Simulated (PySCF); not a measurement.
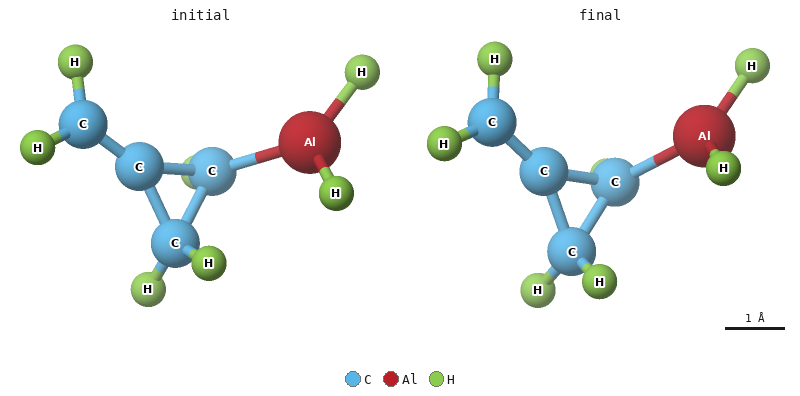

The structure of C₄H₇Al before (left) and after (right) a relaxation, at one scale.

Style: ball-and-stick. Shown face on.

The start comes from GFN2-xTB. Its atoms were then displaced at random by about 0.01 Å.

Computed with PySCF 2.14.0, density-fitted response routines, PBE0-D3(BJ)/def2-SVP geometry optimisation, gas phase. 

**What changed between the two?**

The energy falls by 6.99 kcal/mol in 10 geometry steps. The atom that moves furthest after the best rigid fit is an H atom (0.56 Å). Largest moves by element: H 0.56 Å, C 0.19 Å, Al 0.16 Å. Near-neighbour distances that change, for instance: Al–H 1.533 → 1.591 Å, C–C 1.278 → 1.327 Å, C–H 1.051 → 1.096 Å, C–C 1.576 → 1.543 Å. Bond angles that change, for instance: C–C–Al 108.8° → 118.8°, Al–C–H 129.0° → 121.4°, C–C–Al 116.5° → 109.4°.

The PBE0-D3(BJ)/def2-SVP geometry optimisation behind this (12 atoms in its input) needed 43 s on one thread of Arm Neoverse V1, with a peak memory of 0.45 GiB. The host was shared with other jobs.
